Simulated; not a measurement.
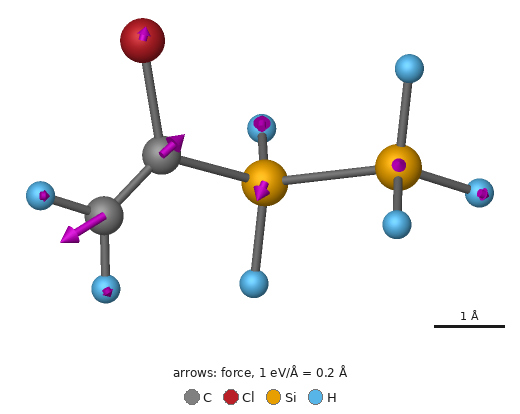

Starting geometry of C$_{2}$H$_{7}$ClSi$_{2}$ (coarse preliminary run) with the computed forces as purple arrows. Style: ball-and-stick. Shown from a free direction.

The start comes from a force field.

Computed with RKS PBE-D4/def2-SVP.

Input
```yaml
crystal:
  periodic: [false, false, false]
  atoms:
    - {symbol: C, position_ang: [-1.655400, 1.236700, 0.926000]}
    - {symbol: C, position_ang: [-0.437900, 1.168400, 0.488500]}
    - {symbol: Cl, position_ang: [0.751400, 2.088300, 1.343300]}
    - {symbol: Si, position_ang: [0.129500, 0.127300, -0.974200]}
    - {symbol: Si, position_ang: [1.300500, -1.685700, -0.244900]}
    - {symbol: H, position_ang: [-1.963700, 1.924500, 1.761900]}
    - {symbol: H, position_ang: [-2.499700, 0.762100, 0.436800]}
    - {symbol: H, position_ang: [-1.135200, -0.347900, -1.671000]}
    - {symbol: H, position_ang: [0.834900, 0.947700, -1.905500]}
    - {symbol: H, position_ang: [0.517200, -2.496500, 0.761400]}
    - {symbol: H, position_ang: [2.540000, -1.230900, 0.463100]}
    - {symbol: H, position_ang: [1.695500, -2.549200, -1.351400]}
basis:
  gaussian: {orbitals: def2-SVP}
hamiltonian: {xc: pbe, dispersion: d4}
relax: {f_tol: 0.03, max_steps: 200}
```

Launched with:
```bash
dft run in.yaml --threads 4 --pin off --events-out ev --progress --plain --max-ram 10444MiB
```

> Is this structure relaxed? If not, where do the atoms go?

It isn't relaxed: the largest force vector, on C1, is 3.98 eV/Å. The final displacements have little in common with the starting forces (cosine between the two patterns 0.16). Over 5 accepted moves (6 points after the start) the energy falls by 7.10 kcal/mol. The largest force component goes from 3.5 to 0.02 eV/Å. The line search rejected the trial step at point 4 of the run, counted from 0. The largest move after the best rigid fit is that of Cl3, 0.38 Å. By element the largest moves are Cl 0.38 Å, H 0.28 Å, C 0.19 Å, Si 0.10 Å. Some distances before and after: Si4–H9 1.428 → 1.505 Å, Si4–Si5 2.278 → 2.354 Å, C1–C2 1.296 → 1.346 Å, Si5–H12 1.458 → 1.506 Å. Among the angles between lasting bonds that change: H6–C1–H7 112.9° → 118.4°, Cl3–C2–Si4 118.1° → 112.9°, C2–C1–H7 123.8° → 119.3°.

The run behind this (12 atoms in its input) took 4.4 s of wall time on 4 threads of AMD EPYC 9R45. The host was shared, and the program was a development build.
